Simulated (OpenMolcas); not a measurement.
# Energy and gradient calculation of CH5Ge (part 2 of 4)

CH5Ge, multiplicity 2; B3LYP/6-31G*, UKS (OpenMolcas 26.06). The geometry comes from this level: PBE0-D4/def2-TZVP.

Geometry of the input (Å):
```
C  -0.2476  -0.8093  -0.2064
Ge 0.3960  0.8248  0.6630
H  -1.1532  -1.1664  0.2838
H  0.5131  -1.5881  -0.1570
H  -0.4732  -0.6034  -1.2556
H  -0.6731  1.9408  0.6212
H  1.6992  1.3337  0.0053
```

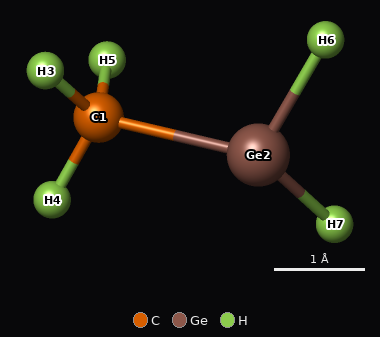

**Figure 1.** The structure as given in the input (ball-and-stick view, seen at a tilt; atoms are numbered from 1 in the order of the input). Sticks mark near contacts.

## Output, continued
```
        1 C1     1s         0.0000    0.0001    0.0001    0.0000   -0.0003    0.9986    0.0017    0.0000    0.0061    0.0232
        2 C1     1s         0.0002    0.0009    0.0000   -0.0000    0.0005    0.0287   -0.0004    0.0000    0.0031    0.0007
        3 C1     1s        -0.0008   -0.0030   -0.0007   -0.0000   -0.0021   -0.0346    0.0026   -0.0000    0.0004    0.0037
        4 C1     2px       -0.0000   -0.0000   -0.0000   -0.0002   -0.0000    0.0003    0.0001   -0.0044   -0.0004    0.0013
        5 C1     2px       -0.0001   -0.0003   -0.0001    0.0004   -0.0003    0.0003    0.0003   -0.0033   -0.0003    0.0012
        6 C1     2py       -0.0000   -0.0001    0.0000    0.0000   -0.0000    0.0023    0.0017    0.0011   -0.0094    0.0014
        7 C1     2py       -0.0002   -0.0009   -0.0004   -0.0001   -0.0006    0.0015    0.0015    0.0008   -0.0056    0.0021
        8 C1     2pz       -0.0000   -0.0001   -0.0001    0.0000   -0.0001   -0.0009   -0.0011    0.0012    0.0079    0.0035
        9 C1     2pz       -0.0001   -0.0004    0.0002   -0.0001   -0.0005   -0.0002   -0.0003    0.0009    0.0042    0.0026
       10 C1     3d2-      -0.0001   -0.0002   -0.0001    0.0000   -0.0001   -0.0001    0.0001    0.0002   -0.0001   -0.0002
       11 C1     3d1-      -0.0001   -0.0003   -0.0000   -0.0000   -0.0002   -0.0001    0.0001   -0.0000    0.0001   -0.0002
       12 C1     3d0        0.0000    0.0001    0.0000   -0.0000    0.0001    0.0001    0.0001    0.0001   -0.0006    0.0000
       13 C1     3d1+      -0.0000   -0.0001   -0.0000    0.0000   -0.0001    0.0000    0.0001   -0.0002   -0.0003   -0.0002
       14 C1     3d2+       0.0001    0.0002    0.0001    0.0000    0.0001    0.0001   -0.0001    0.0000    0.0002    0.0003
       15 GE2    1s         0.9960    0.3106   -0.0001   -0.0000   -0.0000    0.0005   -0.1190   -0.0001   -0.0122   -0.0036
       16 GE2    1s        -0.0139    1.0366   -0.0002   -0.0000   -0.0002    0.0018   -0.4640   -0.0005   -0.0476   -0.0143
       17 GE2    1s         0.0029    0.0179    0.0006    0.0000    0.0005   -0.0045    1.0816    0.0011    0.1113    0.0331
       18 GE2    1s        -0.0013   -0.0055    0.0002   -0.0000   -0.0005   -0.0008    0.0065    0.0000    0.0019    0.0029
       19 GE2    1s        -0.0003   -0.0015    0.0003   -0.0000    0.0003    0.0018    0.0021    0.0000    0.0001   -0.0003
       20 GE2    2px       -0.0000   -0.0000    0.1876    0.9359    0.2846    0.0016   -0.0077   -0.3683    0.1025   -0.0908
       21 GE2    2px        0.0000    0.0001    0.0017    0.0103    0.0033   -0.0040    0.0202    1.0020   -0.2794    0.2465
       22 GE2    2px       -0.0001   -0.0004   -0.0004   -0.0021   -0.0009   -0.0003    0.0003    0.0050   -0.0021    0.0017
       23 GE2    2px       -0.0000    0.0000    0.0001    0.0004    0.0001   -0.0002   -0.0001   -0.0030    0.0010   -0.0007
       24 GE2    2py       -0.0000   -0.0000   -0.2319   -0.2391    0.9386    0.0096    0.0114    0.0945    0.0039   -0.3810
       25 GE2    2py        0.0000    0.0001   -0.0021   -0.0026    0.0108   -0.0251   -0.0319   -0.2570   -0.0089    1.0357
       26 GE2    2py       -0.0002   -0.0008    0.0002    0.0005   -0.0027   -0.0007   -0.0001   -0.0013    0.0011    0.0072
       27 GE2    2py        0.0000    0.0001   -0.0002   -0.0001    0.0005   -0.0003   -0.0001    0.0008    0.0002   -0.0032
       28 GE2    2pz       -0.0000   -0.0001    0.9510   -0.2430    0.1726   -0.0033   -0.0407    0.0996    0.3748    0.0254
       29 GE2    2pz        0.0000    0.0002    0.0087   -0.0027    0.0023    0.0090    0.1091   -0.2711   -1.0237   -0.0705
       30 GE2    2pz       -0.0002   -0.0006   -0.0018    0.0006   -0.0007   -0.0006    0.0013   -0.0014   -0.0090   -0.0004
       31 GE2    2pz       -0.0000   -0.0001    0.0007   -0.0001    0.0001   -0.0005   -0.0004    0.0008    0.0034    0.0003
       32 GE2    3d2-       0.0000    0.0001   -0.0001   -0.0002    0.0001    0.0019    0.0011    0.0044   -0.0055   -0.0011
       33 GE2    3d2-      -0.0000   -0.0000   -0.0001    0.0000   -0.0000    0.0011    0.0007    0.0021   -0.0030   -0.0004
       34 GE2    3d2-       0.0001    0.0003    0.0000   -0.0003    0.0004   -0.0000   -0.0001    0.0004   -0.0004   -0.0004
       35 GE2    3d1-       0.0000    0.0006   -0.0007   -0.0002    0.0006   -0.0024    0.0007    0.0069   -0.0127   -0.0404
       36 GE2    3d1-      -0.0000    0.0002   -0.0004   -0.0001    0.0002   -0.0011    0.0005    0.0037   -0.0070   -0.0214
       37 GE2    3d1-       0.0001    0.0005    0.0001   -0.0000    0.0005   -0.0005   -0.0002    0.0007   -0.0012   -0.0042
       38 GE2    3d0       -0.0000   -0.0018    0.0023   -0.0004    0.0003    0.0018    0.0035    0.0139    0.0363    0.0061
       39 GE2    3d0        0.0000   -0.0009    0.0013   -0.0002    0.0002    0.0010    0.0018    0.0074    0.0195    0.0033
       40 GE2    3d0       -0.0001   -0.0004    0.0002   -0.0001   -0.0000    0.0002    0.0007    0.0013    0.0030    0.0006
       41 GE2    3d1+      -0.0000   -0.0007    0.0010    0.0009    0.0003    0.0016    0.0024   -0.0282    0.0126   -0.0029
       42 GE2    3d1+      -0.0000   -0.0004    0.0005    0.0004    0.0001    0.0009    0.0013   -0.0149    0.0067   -0.0014
       43 GE2    3d1+       0.0000    0.0000    0.0001    0.0003    0.0003   -0.0000    0.0003   -0.0027    0.0011   -0.0005
       44 GE2    3d2+      -0.0000    0.0000   -0.0000    0.0002    0.0001   -0.0046   -0.0014   -0.0065    0.0051   -0.0188
       45 GE2    3d2+       0.0000    0.0001   -0.0000    0.0001    0.0002   -0.0026   -0.0008   -0.0036    0.0027   -0.0104
       46 GE2    3d2+      -0.0001   -0.0003   -0.0000   -0.0001   -0.0004   -0.0002    0.0000   -0.0006    0.0003   -0.0015
       47 H3     1s         0.0000    0.0001   -0.0000    0.0001    0.0001   -0.0044   -0.0007    0.0024    0.0055   -0.0001
       48 H3     1s         0.0001    0.0005   -0.0002    0.0003    0.0003    0.0039   -0.0010    0.0011    0.0041   -0.0008
       49 H4     1s         0.0000    0.0001   -0.0000   -0.0001    0.0001   -0.0044   -0.0008   -0.0024    0.0054   -0.0001
       50 H4     1s         0.0001    0.0005   -0.0002   -0.0003    0.0003    0.0039   -0.0010   -0.0011    0.0041   -0.0008
       51 H5     1s         0.0000    0.0001    0.0001    0.0000    0.0001   -0.0026    0.0009   -0.0000   -0.0052   -0.0021
       52 H5     1s         0.0001    0.0005    0.0004    0.0000    0.0002    0.0052    0.0002   -0.0000   -0.0037   -0.0020
       53 H6     1s        -0.0001   -0.0002   -0.0002   -0.0001    0.0002   -0.0001    0.0002    0.0029    0.0002   -0.0020
       54 H6     1s        -0.0000   -0.0001   -0.0002   -0.0001    0.0001   -0.0003    0.0005    0.0047    0.0008   -0.0027
       55 H7     1s        -0.0001   -0.0002   -0.0002    0.0001    0.0002   -0.0001    0.0002   -0.0029    0.0003   -0.0020
       56 H7     1s        -0.0000   -0.0001   -0.0002    0.0001    0.0001   -0.0003    0.0005   -0.0047    0.0009   -0.0027

          Orbital           11        12        13        14        15        16        17        18        19        20
          Energy           -1.1667   -1.1790   -1.1722   -0.9790   -0.9191   -0.4324   -0.8136   -0.4288   -0.5720   -0.5196
          Occ. No.          2.0000    2.0000    2.0000    2.0000    2.0000    2.0000    2.0000    2.0000    2.0000    1.9999

        1 C1     1s         0.0004   -0.0156   -0.0444    0.0002   -0.1174    0.0022   -0.1168   -0.0310   -0.0001   -0.0390
        2 C1     1s        -0.0015    0.0528    0.0933   -0.0005    0.2573   -0.0047    0.2485    0.0582    0.0002    0.0765
        3 C1     1s        -0.0014    0.0501    0.0731   -0.0004    0.2383   -0.0041    0.2189    0.0502    0.0003    0.1019
        4 C1     2px       -0.0796   -0.0107    0.0088   -0.0174    0.0250   -0.4108   -0.0613   -0.0488    0.0309    0.1020
        5 C1     2px       -0.0418   -0.0050    0.0002    0.0031    0.0133   -0.1924   -0.0331   -0.0245    0.0072    0.0582
        6 C1     2py        0.0214   -0.0264    0.0218    0.0047    0.0533    0.1076   -0.2015    0.1952   -0.0069    0.2878
        7 C1     2py        0.0112   -0.0138    0.0033   -0.0007    0.0262    0.0505   -0.1028    0.0865   -0.0013    0.1646
        8 C1     2pz        0.0210   -0.0059    0.0143    0.0044    0.0513    0.1071   -0.0128   -0.3788   -0.0080    0.1095
        9 C1     2pz        0.0110   -0.0010   -0.0015   -0.0008    0.0289    0.0502   -0.0142   -0.1792   -0.0019    0.0622
       10 C1     3d2-       0.0049   -0.0015    0.0019   -0.0023   -0.0008    0.0212   -0.0054    0.0017    0.0028    0.0021
       11 C1     3d1-      -0.0008   -0.0022    0.0029    0.0010   -0.0010   -0.0032   -0.0066   -0.0039   -0.0013    0.0033
       12 C1     3d0        0.0008    0.0002   -0.0004    0.0005   -0.0009    0.0046   -0.0020    0.0210   -0.0008    0.0030
       13 C1     3d1+      -0.0019   -0.0012    0.0012   -0.0009   -0.0011   -0.0105   -0.0052    0.0106    0.0016    0.0031
       14 C1     3d2+       0.0020    0.0019   -0.0018   -0.0016    0.0010    0.0083    0.0066   -0.0039    0.0021   -0.0019
       15 GE2    1s         0.0001   -0.0051   -0.0061    0.0000   -0.0002    0.0000   -0.0000   -0.0033   -0.0000    0.0001
       16 GE2    1s         0.0004   -0.0179   -0.0215    0.0000   -0.0006    0.0001    0.0003   -0.0114   -0.0000   -0.0001
       17 GE2    1s        -0.0012    0.0514    0.0634   -0.0001    0.0051   -0.0002    0.0024    0.0408    0.0000   -0.0014
       18 GE2    1s         0.0019   -0.0877   -0.1168    0.0001   -0.0101    0.0001    0.0102   -0.0860   -0.0001   -0.0112
       19 GE2    1s        -0.0003    0.0155    0.0174   -0.0000   -0.0116    0.0001   -0.0030    0.0159   -0.0000   -0.0181
       20 GE2    2px       -0.0014    0.0009    0.0025   -0.0405   -0.0120    0.0050    0.0033    0.0010    0.0329   -0.0103
       21 GE2    2px        0.0057   -0.0015   -0.0047    0.1229    0.0361   -0.0159   -0.0103   -0.0028   -0.1170    0.0364
       22 GE2    2px       -0.0300    0.0049   -0.0099   -0.2235   -0.0563    0.0241    0.0253   -0.0021    0.3640   -0.1118
       23 GE2    2px       -0.0115    0.0021   -0.0013   -0.0417   -0.0052   -0.0052    0.0061   -0.0003    0.0593   -0.0125
       24 GE2    2py        0.0005   -0.0062   -0.0072    0.0104   -0.0370   -0.0014    0.0220    0.0067   -0.0085   -0.0345
       25 GE2    2py       -0.0017    0.0143    0.0197   -0.0315    0.1132    0.0045   -0.0641   -0.0231    0.0303    0.1222
       26 GE2    2py        0.0067    0.0302   -0.0204    0.0572   -0.1875   -0.0066    0.0840    0.0648   -0.0941   -0.3744
       27 GE2    2py        0.0026    0.0100   -0.0041    0.0107   -0.0209    0.0011    0.0191    0.0156   -0.0153   -0.0475
       28 GE2    2pz        0.0001    0.0101    0.0170    0.0105   -0.0099   -0.0012   -0.0092   -0.0026   -0.0086   -0.0051
       29 GE2    2pz       -0.0009   -0.0211   -0.0380   -0.0318    0.0274    0.0039    0.0235    0.0118    0.0305    0.0183
       30 GE2    2pz        0.0079   -0.0064   -0.0176    0.0580   -0.0324   -0.0063    0.0144   -0.0710   -0.0948   -0.0574
       31 GE2    2pz        0.0030   -0.0001   -0.0010    0.0108    0.0009    0.0013    0.0052   -0.0164   -0.0154   -0.0005
       32 GE2    3d2-      -0.6033   -0.2825    0.2555   -0.0747    0.0230    0.0919   -0.0482   -0.0049   -0.1538   -0.0883
       33 GE2    3d2-      -0.3197   -0.1501    0.1361   -0.0439    0.0148    0.0534   -0.0264   -0.0030   -0.0747   -0.0420
       34 GE2    3d2-      -0.0631   -0.0300    0.0285   -0.0380    0.0189    0.0324   -0.0046   -0.0032    0.0326    0.0142
       35 GE2    3d1-       0.1867    0.0716    0.2218   -0.1354    0.3947   -0.0253   -0.4084   -0.0453   -0.0582   -0.3402
       36 GE2    3d1-       0.0989    0.0380    0.1186   -0.0712    0.2125   -0.0149   -0.2182   -0.0222   -0.0321   -0.1747
       37 GE2    3d1-       0.0183    0.0050    0.0262   -0.0092    0.0589   -0.0097   -0.0413    0.0026   -0.0116   -0.0033
       38 GE2    3d0        0.0366   -0.3511   -0.5066   -0.2552    0.2198   -0.0064    0.0554    0.0304   -0.1640   -0.0946
       39 GE2    3d0        0.0193   -0.1870   -0.2694   -0.1363    0.1165   -0.0037    0.0285    0.0181   -0.0858   -0.0492
       40 GE2    3d0        0.0018   -0.0382   -0.0523   -0.0323    0.0240   -0.0015   -0.0027    0.0129   -0.0042    0.0024
       41 GE2    3d1+      -0.0090   -0.3043   -0.0644    0.5337    0.1661    0.0051   -0.0531    0.0051    0.3483   -0.1385
       42 GE2    3d1+      -0.0044   -0.1619   -0.0341    0.2852    0.0900    0.0030   -0.0292    0.0036    0.1819   -0.0695
       43 GE2    3d1+       0.0033   -0.0329   -0.0051    0.0696    0.0293    0.0009   -0.0092    0.0046    0.0063    0.0086
       44 GE2    3d2+      -0.3663    0.4735   -0.3584    0.1273    0.1805    0.0552   -0.1251   -0.0134    0.0236   -0.0286
       45 GE2    3d2+      -0.1941    0.2516   -0.1907    0.0658    0.0928    0.0320   -0.0656   -0.0053    0.0155   -0.0206
       46 GE2    3d2+      -0.0370    0.0490   -0.0389    0.0005   -0.0005    0.0189   -0.0130    0.0077    0.0205   -0.0267
       47 H3     1s         0.0449    0.0280    0.0285    0.0038    0.0820    0.2318    0.1587   -0.1061   -0.0090   -0.0563
       48 H3     1s         0.0356    0.0130    0.0027   -0.0026    0.0106    0.1928    0.0866   -0.0981    0.0049   -0.0731
       49 H4     1s        -0.0469    0.0255    0.0280   -0.0044    0.0799   -0.2381    0.1517   -0.1040    0.0085   -0.0560
       50 H4     1s        -0.0366    0.0110    0.0022    0.0023    0.0089   -0.1962    0.0809   -0.0965   -0.0055   -0.0729
       51 H5     1s        -0.0003    0.0193    0.0267   -0.0001    0.0631   -0.0001    0.0765    0.2893    0.0001   -0.0133
       52 H5     1s        -0.0000    0.0075    0.0014    0.0000   -0.0009    0.0008    0.0148    0.2249    0.0001   -0.0311
       53 H6     1s         0.0190    0.0343    0.0172    0.1273   -0.0585   -0.0409    0.0335    0.0346   -0.2002   -0.1223
       54 H6     1s        -0.0062    0.0103    0.0063    0.1153   -0.0498   -0.0594    0.0378    0.0160   -0.2069   -0.1273
       55 H7     1s        -0.0207    0.0330    0.0172   -0.1274   -0.0582    0.0404    0.0343    0.0344    0.1996   -0.1234
       56 H7     1s         0.0056    0.0103    0.0063   -0.1154   -0.0494    0.0587    0.0392    0.0158    0.2062   -0.1284

          Orbital           21        22        23        24        25        26        27        28        29        30
          Energy           -0.5398   -0.1491    0.3894    0.3695    0.3185    0.3858    0.4075    0.3124    0.6821    0.5790
          Occ. No.          1.9997    1.0000    0.0003    0.0001    0.0000    0.0000    0.0000    0.0000    0.0000    0.0000

        1 C1     1s        -0.0030   -0.0200    0.0031   -0.0566    0.0002   -0.0899   -0.0714    0.0021    0.0024    0.0002
        2 C1     1s         0.0049    0.0418   -0.0478   -0.0654   -0.0003    0.3376    0.3552   -0.0092    0.5412   -0.0004
        3 C1     1s        -0.0098    0.0867   -0.1450    0.6957   -0.0010    0.4375    0.5105   -0.0125   -0.8361   -0.0047
        4 C1     2px        0.0688    0.0463   -0.0099    0.0148   -0.0009    0.0720    0.0711   -0.5299    0.2027   -0.0497
        5 C1     2px        0.0318    0.0334    0.0332    0.2126   -0.0851   -0.0232    0.0922   -0.3950   -0.3671    0.2969
        6 C1     2py        0.1254    0.0719   -0.0014    0.0799   -0.0004    0.2475   -0.0199    0.1359    0.0480    0.0131
        7 C1     2py        0.0547    0.0620   -0.0115    0.0052    0.0211    0.6292   -0.0734    0.1028   -0.1892   -0.0734
        8 C1     2pz        0.1411    0.1076   -0.0374   -0.0230    0.0003    0.0406    0.3131    0.1360    0.7413    0.0114
        9 C1     2pz        0.0686    0.0680    0.1390    0.8157    0.0192   -0.6935    0.4467    0.1094   -1.2275   -0.0744
       10 C1     3d2-       0.0041    0.0001   -0.0067   -0.0253    0.0009   -0.0429    0.0098   -0.1214    0.1188    0.0065
       11 C1     3d1-       0.0060   -0.0042    0.0052    0.0168    0.0001   -0.1168    0.1330    0.0803    0.2060    0.0053
       12 C1     3d0       -0.0059   -0.0125    0.0330    0.0778    0.0004   -0.0319    0.1782    0.0799   -0.0614    0.0120
       13 C1     3d1+       0.0003   -0.0064    0.0124    0.0242   -0.0014   -0.0541    0.1032   -0.1610    0.0618   -0.0257
       14 C1     3d2+      -0.0044   -0.0031    0.0164    0.0578   -0.0002    0.0115    0.0586   -0.1194   -0.1051   -0.0044
       15 GE2    1s        -0.0266    0.0110    0.0032    0.0021   -0.0000    0.0103    0.0058   -0.0001   -0.0012   -0.0000
       16 GE2    1s        -0.0924    0.0394    0.0118    0.0093   -0.0000    0.0389    0.0162   -0.0003   -0.0131   -0.0001
       17 GE2    1s         0.3181   -0.1290   -0.0361   -0.0204    0.0002   -0.1180   -0.0784    0.0012   -0.0051   -0.0000
       18 GE2    1s        -0.7014    0.3702    0.1164    0.1599   -0.0004    0.4490    0.0475   -0.0021   -0.3947   -0.0017
       19 GE2    1s         0.0654   -0.1905   -0.0393    0.0373    0.0015   -0.2619   -0.5931    0.0032   -0.6447   -0.0063
       20 GE2    2px       -0.0027   -0.0143   -0.0057    0.0195    0.0601    0.0171    0.0035   -0.0134   -0.0060   -0.0313
       21 GE2    2px        0.0083    0.0478    0.0198   -0.0668   -0.2048   -0.0584   -0.0118    0.0450    0.0211    0.1077
       22 GE2    2px       -0.0143   -0.1297   -0.0993    0.2910    0.8284    0.2314    0.0344   -0.1025   -0.1849   -0.6453
       23 GE2    2px        0.0008   -0.0537    0.1503   -0.0418   -0.2295   -0.0202    0.1239   -0.1587    0.0376    0.3840
       24 GE2    2py        0.0022    0.0134    0.0045    0.0632   -0.0155   -0.0011    0.0019    0.0034   -0.0137    0.0080
       25 GE2    2py       -0.0067   -0.0447   -0.0154   -0.2163    0.0530    0.0042   -0.0064   -0.0114    0.0486   -0.0273
       26 GE2    2py        0.0111    0.1197    0.0733    0.9357   -0.2145   -0.0575    0.0063    0.0273   -0.5023    0.1643
       27 GE2    2py        0.0005    0.0708   -0.0941    0.0171    0.0581    0.2433    0.3298    0.0381   -0.3031   -0.0970
       28 GE2    2pz       -0.0126   -0.0683   -0.0263    0.0122   -0.0157    0.0667    0.0122    0.0034   -0.0095    0.0081
       29 GE2    2pz        0.0387    0.2283    0.0912   -0.0418    0.0535   -0.2285   -0.0414   -0.0115    0.0329   -0.0279
       30 GE2    2pz       -0.0660   -0.6176   -0.4542    0.1887   -0.2165    0.9445    0.1321    0.0269   -0.2155    0.1674
       31 GE2    2pz        0.0028   -0.2764    0.6720   -0.1752    0.0598   -0.3151    0.1580    0.0360    0.4449   -0.0976
       32 GE2    3d2-      -0.0109   -0.0023   -0.0144   -0.0540    0.0825   -0.0004    0.0029   -0.0776    0.0052    0.0108
       33 GE2    3d2-      -0.0050   -0.0004   -0.0076   -0.0025    0.0067    0.0024   -0.0150   -0.0233    0.0098   -0.0344
       34 GE2    3d2-      -0.0037    0.0012    0.0632    0.0824   -0.2056   -0.0439   -0.0225    0.2106    0.0201    0.0966
       35 GE2    3d1-      -0.0540   -0.0041   -0.0740   -0.1928    0.0352   -0.0004    0.1646    0.0349   -0.1270    0.0573
       36 GE2    3d1-      -0.0275   -0.0003   -0.0399   -0.0138    0.0012    0.0125   -0.0598    0.0088    0.0625   -0.0279
       37 GE2    3d1-      -0.0053    0.0031    0.3263    0.5675   -0.1167   -0.1700   -0.3828   -0.1019    0.2367   -0.1187
       38 GE2    3d0        0.1409    0.0197    0.1899   -0.0511    0.0945    0.0618   -0.0212    0.0249   -0.1077    0.0986
       39 GE2    3d0        0.0721    0.0057    0.0831   -0.0256    0.0051    0.0341    0.0031    0.0021    0.0773   -0.0610
       40 GE2    3d0       -0.0044   -0.0282   -0.7720    0.2752   -0.2832   -0.2752    0.1767   -0.0785    0.1204   -0.1504
       41 GE2    3d1+       0.0526    0.0074    0.0708   -0.0795   -0.2004    0.0282    0.0125   -0.0448   -0.0638   -0.2051
       42 GE2    3d1+       0.0273    0.0024    0.0293   -0.0151   -0.0108    0.0188   -0.0144   -0.0029    0.0497    0.1292
       43 GE2    3d1+      -0.0048   -0.0121   -0.2820    0.2492    0.5966   -0.1735    0.0216    0.1426    0.0983    0.3051
       44 GE2    3d2+      -0.0007    0.0030   -0.0020   -0.0092   -0.0170    0.0041    0.0782   -0.0596   -0.0827   -0.0591
       45 GE2    3d2+      -0.0013    0.0008   -0.0026   -0.0043    0.0003    0.0044   -0.0057   -0.0143    0.0201    0.0215
       46 GE2    3d2+       0.0034   -0.0022    0.0135    0.1692    0.0730   -0.0290   -0.1451    0.1683    0.0979    0.1520
       47 H3     1s        -0.0186    0.0192   -0.0526   -0.0612   -0.0212    0.0593   -0.1217   -0.1388    0.0423    0.0874
       48 H3     1s        -0.0139    0.0281   -0.0036   -0.3126   -0.0231    0.1762   -0.3349   -0.8739    0.2432    0.1289
       49 H4     1s        -0.0189    0.0186   -0.0521   -0.0610    0.0215    0.0586   -0.1214    0.1490    0.0399   -0.0875
```

Run time: the OpenMolcas run behind this (7 atoms in its input) needed 30 s on one thread of Intel Xeon Platinum 8259CL (Skylake/Cascade Lake). Launch command: `pymolcas run.inp > run.log`. The host was shared with other jobs.
